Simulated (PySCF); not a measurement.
# C2H7NOSi: geometry relaxation

System: C2H7NOSi, SMILES NC(=O)C[SiH3].
Method: PBE0-D3(BJ)/def2-SVP geometry optimisation, gas phase (PySCF 2.14.0).

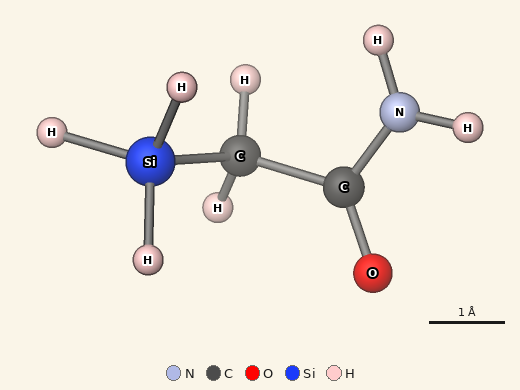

The structure as given in the input (ball-and-stick view, seen at a tilt). Bond lengths as drawn: C–C 1.53 Å, C–H 1.08 to 1.12 Å, C–N 1.33 Å, C–O 1.22 Å, C–Si 1.89 Å, H–N 1.01 to 1.02 Å and H–Si 1.44 to 1.48 Å.

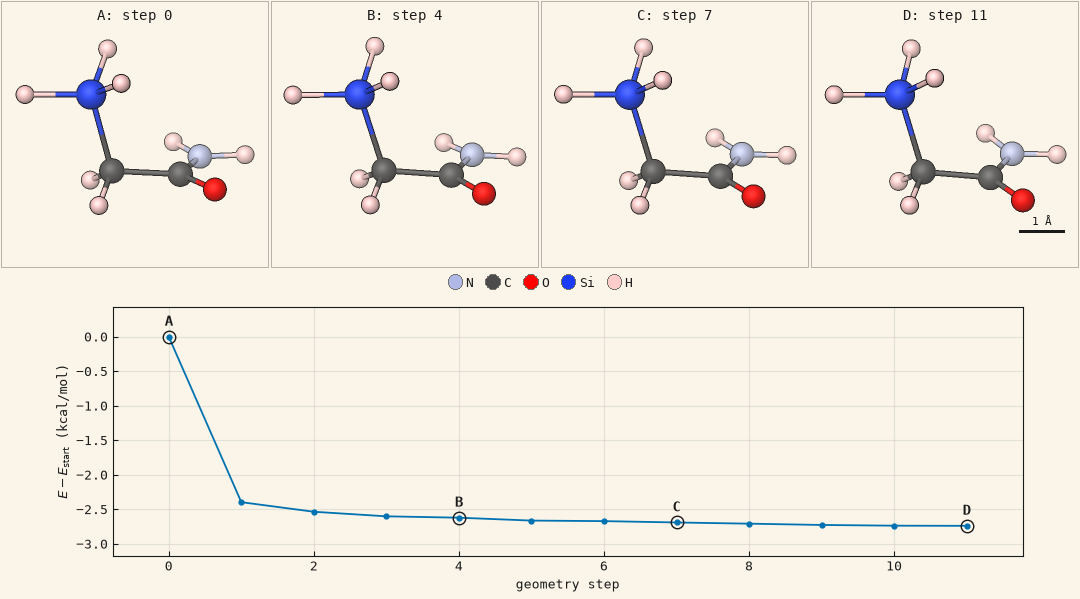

Frames of the relaxation (ball-and-stick view, seen at a tilt) above the curves, on which the letters mark them (steps are counted from 0).

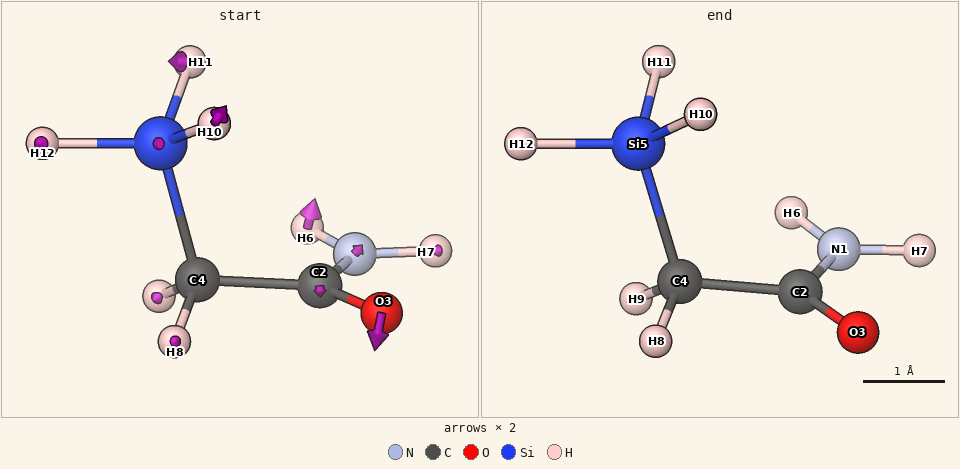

Before (left) and after (right) the relaxation, at one scale (ball-and-stick view, seen at a tilt). The pink arrows give the displacements, magnified 2 times. After 11 geometry steps the energy has fallen by 2.74 kcal/mol. Largest force component: 1.6 eV/Å at the start, 0.015 eV/Å at the end. The largest move after the best rigid fit is that of O3, 0.25 Å. Largest moves by element: O 0.25 Å, H 0.22 Å, N 0.08 Å, C 0.08 Å, Si 0.07 Å. Among the contacts that change: Si5–H10 1.437 → 1.491 Å, N1–C2 1.331 → 1.363 Å, C4–H8 1.079 → 1.099 Å, Si5–H11 1.476 → 1.496 Å. Among the angles that change: Si5–C4–H9 112.4° → 108.4°, C2–C4–Si5 109.0° → 112.7°, H6–N1–H7 115.8° → 119.1°. (Atoms are counted from 1 in the order of the input.)

The input and output of the run follow.

## Input
```
{"job": {"xc": "PBE0", "basis": "def2-SVP", "d3": "d3bj", "grid": 1, "shake": 0.01, "kind": "geom"}, "charge": 0, "multiplicity": 1}
N     -1.820420     0.250670     0.427650
C     -0.981770    -0.626040    -0.118760
O     -1.292460    -1.288530    -1.093500
C      0.397880    -0.672210     0.547830
Si     1.536630     0.560290    -0.313170
H     -1.603970     0.849280     1.212020
H     -2.738690     0.387090     0.004420
H      0.781680    -1.674070     0.430710
H      0.277020    -0.451370     1.634320
H      1.633110     0.270700    -1.716890
H      0.998890     1.916040    -0.084370
H      2.851790     0.449860     0.354870
```

The first line tells a small driver script what to run in PySCF; the rest is the geometry in Å.

Command:
```bash
OMP_NUM_THREADS=1 python <driver script> task.json out
```

## The program's output
```
step   0  E = -499.30627094  max force = 0.030261
step   1  E = -499.31008906  max force = 0.011854
step   2  E = -499.31031021  max force = 0.004605
step   3  E = -499.31041546  max force = 0.003116
step   4  E = -499.31044753  max force = 0.001725
step   5  E = -499.31051387  max force = 0.000691
step   6  E = -499.31052638  max force = 0.000497
step   7  E = -499.31055745  max force = 0.001368
step   8  E = -499.31058514  max force = 0.001419
step   9  E = -499.31061497  max force = 0.000607
step  10  E = -499.31063164  max force = 0.000342
step  11  E = -499.31063506  max force = 0.000295
optimisation converged
```

## Trajectory as extended XYZ (Å, eV, eV/Å), 12 frames, from step=0 to step=11
```
12
Properties=species:S:1:pos:R:3:forces:R:3 step=0 energy=-13586.81568
N    -1.8204    0.2507    0.4276   -1.5561   1.3051   0.6142
C    -0.9818   -0.6260   -0.1188    0.8937  -1.0077  -0.6469
O    -1.2925   -1.2885   -1.0935    0.3550   0.0278   0.2632
C     0.3979   -0.6722    0.5478   -1.2135   0.5346   0.1078
Si    1.5366    0.5603   -0.3132   -0.0320  -0.1230   1.2561
H    -1.6040    0.8493    1.2120    0.1996  -0.1239  -0.0093
H    -2.7387    0.3871    0.0044    0.3688  -0.1819   0.0306
H     0.7817   -1.6741    0.4307    0.3086  -0.6503  -0.0714
H     0.2770   -0.4514    1.6343    0.3248  -0.0400  -0.4321
H     1.6331    0.2707   -1.7169    0.0834  -0.1924  -1.0628
H     0.9989    1.9160   -0.0844   -0.0937   0.3707  -0.0394
H     2.8518    0.4499    0.3549    0.3614   0.0809  -0.0099
12
Properties=species:S:1:pos:R:3:forces:R:3 step=1 energy=-13586.91958
N    -1.8861    0.2107    0.5130    0.6096  -0.2855  -0.0828
C    -1.0088   -0.6739   -0.0527   -0.1611   0.1453   0.0502
O    -1.3311   -1.4300   -0.9436    0.0263   0.0117   0.0304
C     0.4035   -0.6119    0.4943    0.0513  -0.1910  -0.0730
Si    1.5355    0.6296   -0.3795   -0.0399  -0.0116  -0.1459
H    -1.6120    0.7703    1.3025   -0.1126   0.1337   0.1201
H    -2.8517    0.1605    0.2385   -0.2757   0.0512  -0.0817
H     0.8347   -1.6195    0.3624   -0.0046   0.1414   0.0211
H     0.4252   -0.3689    1.5666   -0.0506  -0.0174   0.1087
H     1.6153    0.3310   -1.8400   -0.0178   0.0230   0.0209
H     1.0076    2.0131   -0.1812   -0.0059   0.0310  -0.0063
H     2.9100    0.5617    0.2029   -0.0189  -0.0319   0.0385
12
Properties=species:S:1:pos:R:3:forces:R:3 step=2 energy=-13586.92560
N    -1.8617    0.2140    0.5221   -0.2368  -0.1418  -0.1616
C    -0.9984   -0.6808   -0.0394    0.1924   0.1957   0.1408
O    -1.3205   -1.4291   -0.9364   -0.1016   0.0030   0.0140
C     0.4127   -0.6261    0.5024    0.0291  -0.0740   0.0686
Si    1.5208    0.6265   -0.3859   -0.0139   0.0131  -0.0307
H    -1.6467    0.8023    1.3130    0.1480  -0.0614  -0.0142
H    -2.8199    0.1816    0.1991   -0.0183   0.0513  -0.0066
H     0.8509   -1.6255    0.3624    0.0260   0.0192  -0.0013
H     0.4336   -0.3914    1.5799   -0.0129  -0.0055  -0.0121
H     1.5847    0.3366   -1.8475   -0.0174   0.0043   0.0047
H     0.9890    2.0089   -0.1767    0.0041   0.0006  -0.0081
H     2.8978    0.5557    0.1901    0.0011  -0.0045   0.0066
12
Properties=species:S:1:pos:R:3:forces:R:3 step=3 energy=-13586.92846
N    -1.8606    0.2128    0.5130   -0.0882   0.1103   0.1470
C    -0.9913   -0.6826   -0.0312   -0.1371   0.0703  -0.0774
O    -1.3273   -1.4264   -0.9268    0.1028  -0.1602  -0.0835
C     0.4190   -0.6319    0.5114   -0.0526   0.0090   0.0851
Si    1.5124    0.6265   -0.3875    0.0118   0.0340   0.0164
H    -1.6264    0.7912    1.3069    0.0025  -0.0077  -0.0400
H    -2.8188    0.2054    0.1800    0.1480  -0.0088   0.0310
H     0.8632   -1.6265    0.3693    0.0140  -0.0333  -0.0142
H     0.4382   -0.3986    1.5901    0.0014   0.0002  -0.0470
H     1.5646    0.3372   -1.8489   -0.0148  -0.0069  -0.0028
H     0.9774    2.0079   -0.1761    0.0062  -0.0130  -0.0045
H     2.8920    0.5578    0.1830    0.0061   0.0062  -0.0101
12
Properties=species:S:1:pos:R:3:forces:R:3 step=4 energy=-13586.92933
N    -1.8537    0.2161    0.5108   -0.0057  -0.0357  -0.0004
C    -0.9945   -0.6869   -0.0379    0.0578  -0.0799  -0.0445
O    -1.3115   -1.4464   -0.9286   -0.0887   0.0608   0.0196
C     0.4123   -0.6336    0.5129    0.0336   0.0182   0.0485
Si    1.5032    0.6280   -0.3860    0.0174   0.0038   0.0210
H    -1.5878    0.7853    1.3005   -0.0732   0.0355  -0.0300
H    -2.8135    0.2271    0.1894    0.0484   0.0030   0.0172
H     0.8606   -1.6275    0.3734    0.0030  -0.0088  -0.0075
H     0.4264   -0.3979    1.5900    0.0098   0.0020  -0.0059
H     1.5529    0.3356   -1.8468   -0.0088  -0.0040  -0.0053
H     0.9640    2.0076   -0.1776    0.0017  -0.0019   0.0003
H     2.8838    0.5653    0.1831    0.0046   0.0071  -0.0130
12
Properties=species:S:1:pos:R:3:forces:R:3 step=5 energy=-13586.93114
N    -1.8551    0.2160    0.5125    0.0133  -0.0355   0.0050
C    -0.9934   -0.6874   -0.0331    0.0196  -0.0056  -0.0091
O    -1.3204   -1.4449   -0.9219   -0.0035   0.0209   0.0305
C     0.4165   -0.6349    0.5143    0.0022  -0.0129  -0.0032
Si    1.5067    0.6274   -0.3853    0.0038  -0.0029   0.0009
H    -1.6081    0.8029    1.2946    0.0160   0.0149  -0.0033
H    -2.8109    0.2155    0.1843   -0.0333   0.0070  -0.0190
H     0.8628   -1.6299    0.3710   -0.0001   0.0092  -0.0031
H     0.4361   -0.4005    1.5911   -0.0112   0.0012   0.0094
H     1.5464    0.3379   -1.8472   -0.0063   0.0000  -0.0029
H     0.9702    2.0068   -0.1706    0.0002   0.0036   0.0013
H     2.8915    0.5636    0.1735   -0.0006   0.0000  -0.0065
12
Properties=species:S:1:pos:R:3:forces:R:3 step=6 energy=-13586.93148
N    -1.8516    0.2170    0.5115   -0.0172  -0.0066   0.0255
C    -0.9916   -0.6911   -0.0279    0.0006   0.0074  -0.0207
O    -1.3220   -1.4521   -0.9121    0.0059  -0.0124   0.0119
C     0.4187   -0.6381    0.5175    0.0020  -0.0006   0.0026
Si    1.5028    0.6272   -0.3857    0.0013  -0.0006   0.0055
H    -1.6019    0.8148    1.2847    0.0129   0.0086  -0.0093
H    -2.8067    0.2205    0.1789    0.0026   0.0031  -0.0074
H     0.8659   -1.6320    0.3718    0.0025   0.0017  -0.0008
H     0.4391   -0.4044    1.5946   -0.0078  -0.0004   0.0003
H     1.5318    0.3409   -1.8486   -0.0050  -0.0003  -0.0024
H     0.9664    2.0059   -0.1647    0.0016   0.0008   0.0014
H     2.8914    0.5639    0.1633    0.0007  -0.0005  -0.0067
12
Properties=species:S:1:pos:R:3:forces:R:3 step=7 energy=-13586.93232
N    -1.8355    0.2237    0.5072   -0.0443   0.0613   0.0574
C    -0.9862   -0.7100   -0.0027   -0.0499   0.0035  -0.0294
O    -1.3334   -1.4993   -0.8545    0.0290  -0.0703  -0.0238
C     0.4279   -0.6515    0.5313    0.0033   0.0393  -0.0186
Si    1.4840    0.6270   -0.3886   -0.0088  -0.0006   0.0164
H    -1.5620    0.8777    1.2253   -0.0048   0.0006  -0.0121
H    -2.7866    0.2431    0.1603    0.0611  -0.0070   0.0160
H     0.8793   -1.6414    0.3755    0.0061  -0.0128   0.0110
H     0.4544   -0.4198    1.6090   -0.0016  -0.0053  -0.0126
H     1.4564    0.3578   -1.8549    0.0015   0.0013  -0.0011
H     0.9523    2.0021   -0.1330    0.0053  -0.0040   0.0019
H     2.8916    0.5634    0.1083    0.0030  -0.0059  -0.0050
12
Properties=species:S:1:pos:R:3:forces:R:3 step=8 energy=-13586.93308
N    -1.8211    0.2320    0.5047   -0.0285   0.0723   0.0473
C    -0.9848   -0.7285    0.0233   -0.0514  -0.0078  -0.0293
O    -1.3485   -1.5503   -0.7895    0.0260  -0.0730  -0.0299
C     0.4351   -0.6616    0.5414    0.0013   0.0497  -0.0372
Si    1.4670    0.6267   -0.3926   -0.0138  -0.0031   0.0196
H    -1.5185    0.9385    1.1586   -0.0208   0.0025  -0.0027
H    -2.7687    0.2617    0.1492    0.0626  -0.0077   0.0233
H     0.8892   -1.6489    0.3786    0.0080  -0.0148   0.0197
H     0.4694   -0.4304    1.6189    0.0025  -0.0068  -0.0105
H     1.3852    0.3772   -1.8606    0.0050   0.0035  -0.0003
H     0.9468    1.9994   -0.1013    0.0062  -0.0046   0.0017
H     2.8911    0.5568    0.0527    0.0028  -0.0102  -0.0017
12
Properties=species:S:1:pos:R:3:forces:R:3 step=9 energy=-13586.93389
N    -1.8198    0.2350    0.5057   -0.0206   0.0286   0.0059
C    -0.9876   -0.7319    0.0280   -0.0159  -0.0028   0.0033
O    -1.3546   -1.5647   -0.7722    0.0036  -0.0291  -0.0147
C     0.4350   -0.6610    0.5396   -0.0008   0.0283  -0.0312
Si    1.4663    0.6261   -0.3948   -0.0086  -0.0018   0.0111
H    -1.5128    0.9540    1.1437   -0.0044  -0.0054  -0.0005
H    -2.7683    0.2616    0.1540    0.0293  -0.0014   0.0134
H     0.8889   -1.6490    0.3789    0.0065  -0.0064   0.0153
H     0.4717   -0.4288    1.6167    0.0013  -0.0032  -0.0037
H     1.3760    0.3841   -1.8636    0.0029   0.0040  -0.0002
H     0.9548    2.0000   -0.0944    0.0047  -0.0023   0.0013
H     2.8928    0.5473    0.0416    0.0020  -0.0086   0.0000
12
Properties=species:S:1:pos:R:3:forces:R:3 step=10 energy=-13586.93434
N    -1.8215    0.2373    0.5066    0.0061  -0.0095  -0.0176
C    -0.9921   -0.7330    0.0293    0.0079   0.0010   0.0119
O    -1.3617   -1.5726   -0.7630   -0.0062   0.0106   0.0059
C     0.4327   -0.6584    0.5351   -0.0057  -0.0026  -0.0138
Si    1.4690    0.6250   -0.3968    0.0007  -0.0007   0.0005
H    -1.5110    0.9606    1.1378    0.0041  -0.0037   0.0039
H    -2.7716    0.2610    0.1617   -0.0102   0.0024  -0.0005
H     0.8862   -1.6476    0.3794    0.0032   0.0018   0.0052
H     0.4710   -0.4243    1.6116   -0.0010   0.0016   0.0030
H     1.3789    0.3900   -1.8668   -0.0011   0.0030  -0.0004
H     0.9676    2.0013   -0.0911    0.0022   0.0004   0.0017
H     2.8949    0.5333    0.0393    0.0000  -0.0043   0.0002
12
Properties=species:S:1:pos:R:3:forces:R:3 step=11 energy=-13586.93443
N    -1.8218    0.2393    0.5059    0.0077  -0.0052  -0.0152
C    -0.9939   -0.7328    0.0298    0.0064  -0.0022   0.0089
O    -1.3654   -1.5744   -0.7594   -0.0042   0.0105   0.0032
C     0.4315   -0.6580    0.5338   -0.0037  -0.0072  -0.0032
Si    1.4702    0.6237   -0.3973    0.0026   0.0001  -0.0011
H    -1.5095    0.9630    1.1356    0.0020  -0.0018   0.0040
H    -2.7727    0.2631    0.1629   -0.0096   0.0013  -0.0007
H     0.8847   -1.6477    0.3800    0.0010   0.0021   0.0011
H     0.4704   -0.4229    1.6102   -0.0017   0.0023   0.0016
H     1.3788    0.3925   -1.8678   -0.0022   0.0018  -0.0002
H     0.9741    2.0013   -0.0884    0.0016   0.0005   0.0018
H     2.8959    0.5255    0.0380    0.0000  -0.0024  -0.0005
```

## Key numbers

- outcome: converged
- total energy: −499.310635 hartree
- dipole moment: 3.53 D
- point group: C1
- hardware: 1 CPU thread, shared host
- wall time: 51 s
- peak memory: 0.45 GiB

Hardware: one thread of Arm Neoverse V1. The machine was shared with other jobs.
